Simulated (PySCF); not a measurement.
## Electronic structure of C4H6ClN (SMILES [H]/N=C\C(C)=C\Cl) in real space

```xyz
12

C     0.0358   -0.4079   -0.6984
C    -0.2655    0.6207    0.2998
C    -1.4451    0.6045    1.0874
N    -2.4903   -0.1121    0.9015
C     0.6286    1.5948    0.4618
Cl    2.0680    1.6749   -0.4904
H    -0.3658   -0.2197   -1.6856
H     1.0719   -0.5270   -0.9556
H    -0.2606   -1.4349   -0.4407
H    -1.5107    1.2817    1.9503
H    -2.4200   -0.7437    0.0937
H     0.7056    2.3593    1.2579
```

Geometry: GFN2-xTB, MD frame at 250 fs, 300 K.

Theory: PBE0/def2-SVPD, SCF density, gas phase in PySCF 2.14.0.

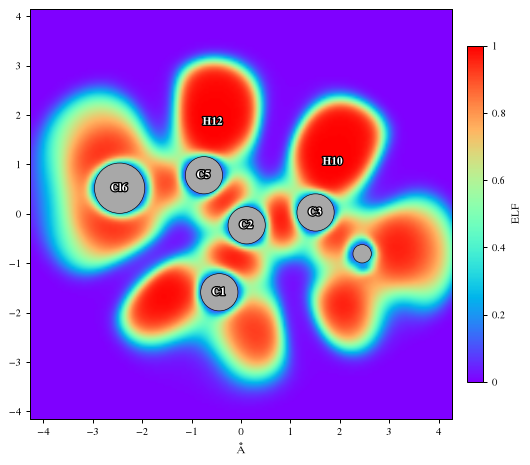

Figure 1. Electron localisation function on the plane of atoms C3, C2 and C5. Grey discs cover the atomic cores.

Q: What does the map show?

A: Atoms in the plane: C, Cl and H.
C–C (1.33 Å): the ELF peaks at about 0.95 between the atoms (a short, multiple covalent bond).
C–Cl (1.73 Å): the ELF peaks at about 0.90 between the atoms, as expected for a shared electron pair.
C–C (1.42 Å): the ELF peaks at about 0.95 between the atoms; a covalent bond.
C–C (1.46 Å): the ELF peaks at about 0.95 between the atoms; localised, covalent bonding.
C–H (1.10 Å): the ELF climbs to about 1 towards the hydrogen, as it does in any bond to H (a covalent bond by its length).
The ELF also peaks beside N4 and Cl6, away from the bonds: lone-pair regions.

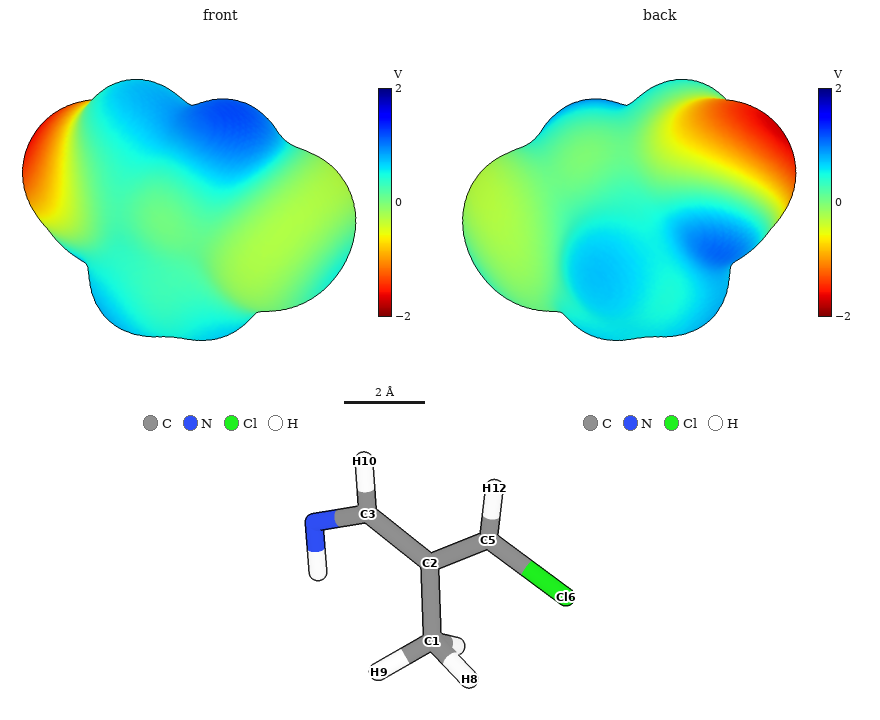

Figure 2. The electrostatic potential painted on the density surface at 0.001 e/bohr³, seen from the front and from behind; red is negative and blue positive. The bare structure is drawn below in the same view.

Q: Where is the surface potential most negative and most positive?

A: The most negative region (about −1.6 V) lies over N4, the most positive (about +1.2 V) over H12. Cl6 shows a σ-hole: about +0.5 V at the tip opposite its bond, against about −0.1 V on its flanks. N4 is a likely acceptor of a hydrogen bond.

Q: How polar is the molecule by this calculation?

A: Its dipole moment is 1.60 D.

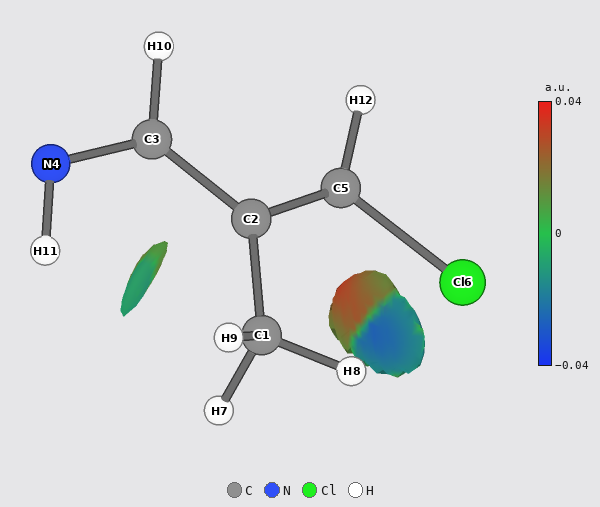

Figure 3. Non-covalent interaction (NCI) plot: the surface where the reduced density gradient is 0.6, for densities under 0.05 a.u., coloured by sign(λ₂)ρ; seen at a tilt.

Q: What holds or crowds the atoms apart from the covalent bonds?

A:
- H8···Cl6 (2.5 Å): a weak contact, attractive (blue-green) on one side and crowded (olive to red) on the other
- Near H11, H9 and C1: mostly steric crowding (olive to red)

The TDDFT PBE0/def2-SVPD run behind this (12 atoms in its input) took 11 s (wall time) on one thread of AMD EPYC 9B45, with a peak memory of 0.76 GiB. The host was shared with other jobs.
